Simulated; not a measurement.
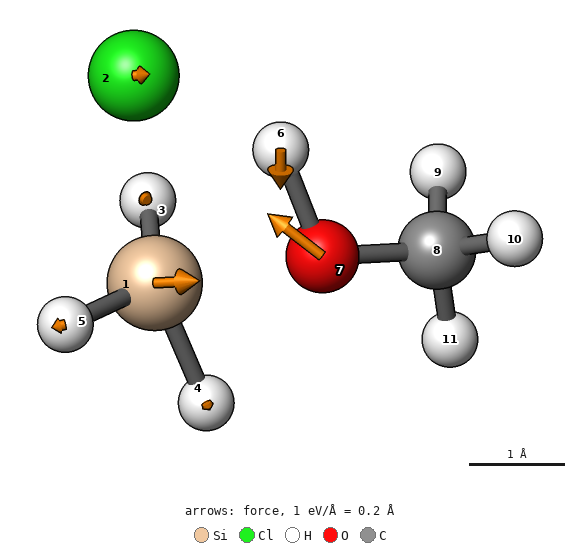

Starting geometry of CH$_{7}$ClOSi with the computed forces as orange arrows. A ball-and-stick model, seen at a tilt.

The reaction that was planned forms Si1–O7, Cl2–H6 and breaks Si1–Cl2, H6–O7 (atoms numbered from 1 in input order).

The calculation used RKS PBE0-D4/def2-SVP. Settings: held fixed: the distance between atoms 1 (Si) and 7 (O), the distance between atoms 2 (Cl) and 6 (H), the distance between atoms 1 (Si) and 2 (Cl), the distance between atoms 6 (H) and 7 (O), counting from 1; force threshold 0.04 eV/Å; at most 150 steps.

### What follows when this structure is relaxed?

It isn't relaxed: the largest force vector, on O7, is 3.72 eV/Å. The final displacements have little in common with the starting forces (cosine between the two patterns 0.13). H5 moves most after the best rigid fit: 0.24 Å. Largest moves by element: H 0.24 Å, O 0.05 Å, Cl 0.05 Å, Si 0.05 Å, C 0.02 Å. Among the contacts that change: Si1–H5 1.448 → 1.483 Å, Si1–H3 1.454 → 1.486 Å, Si1–H4 1.483 → 1.507 Å, O7–C8 1.397 → 1.413 Å. Bond angles that change, for instance: H3–Si1–H5 135.0° → 119.8°. After 4 geometry steps the energy has fallen by 0.142 eV. The largest force component left free by the constraints goes from 0.77 to 0.035 eV/Å. Cost: 8 s on 4 threads of Arm Neoverse V2 (shared host).
